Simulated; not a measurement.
# Rings in amorphous carbon

Amorphous carbon at 2.83 g/cm³. 80 atoms were melted at 5500 K with Tersoff's potential (1989) and cooled to 100 K at 10 K/ps. After that cell and atoms were relaxed with PBE, which took the density from 2.78 to 2.83 g/cm³.

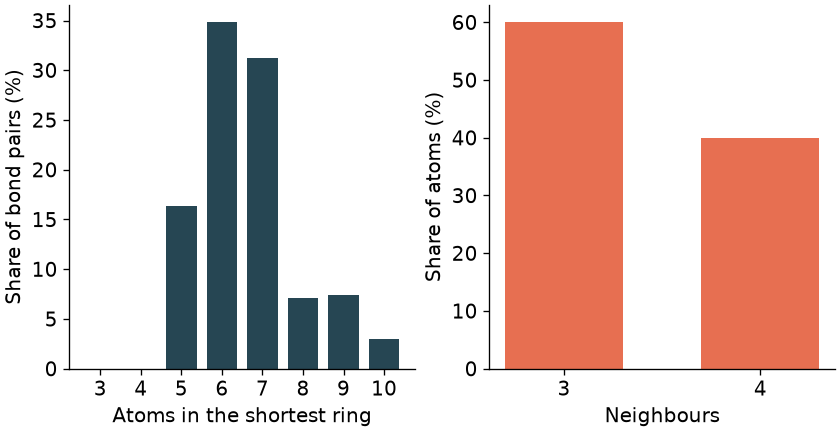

For every two bonds that meet at an atom, the left panel takes the smallest closed loop of bonds that runs through both. In crystalline diamond and in graphite this is always a ring of six. Here 35 % of the pairs close in six atoms, 16 % in five and 31 % in seven. 60 % of the atoms have three neighbours and 40 % four.

Unless a measurement is named, the values are calculated.

Measured cost: 9.4 min on 4 threads of Intel Xeon Platinum 8375C at 2.90GHz (Ice Lake), shared host (cell relaxation, PBE, C, 80 atoms, k-mesh 2×2×2, cutoff 420 eV).
